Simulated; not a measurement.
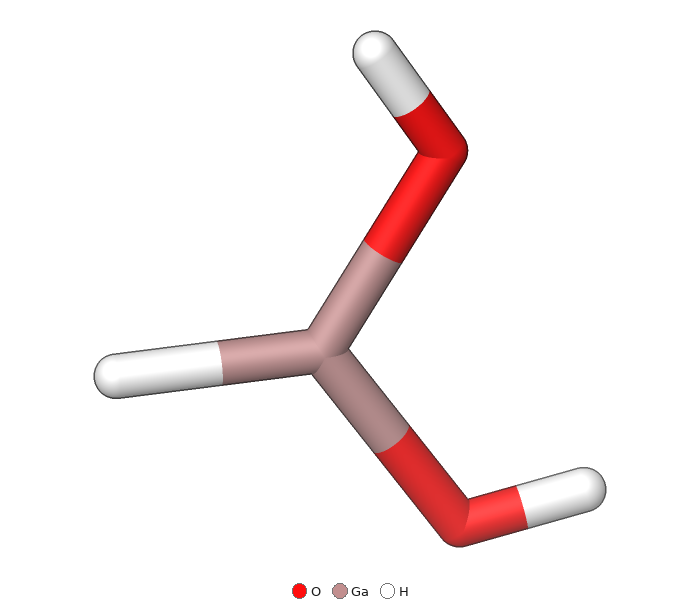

The computed structure is the end point of a PBE0-D4/def2-TZVP optimisation.

Draw it as a skeletal formula.

SMILES: [OH][GaH][OH]

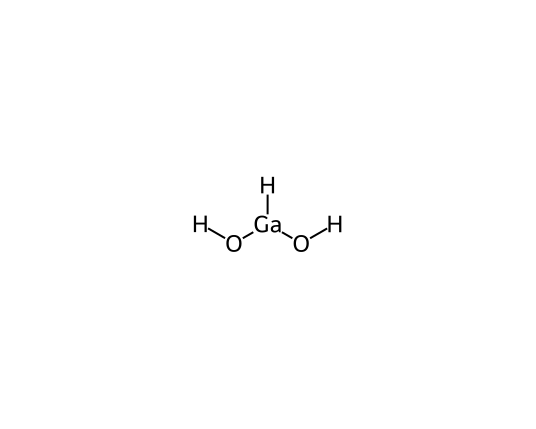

Cost: a run of the PBE0-D4/def2-TZVP relaxation behind this (6 atoms in its input) took 10 s on 4 threads of Arm Neoverse V1. The host was shared with other jobs. The program was a development build.
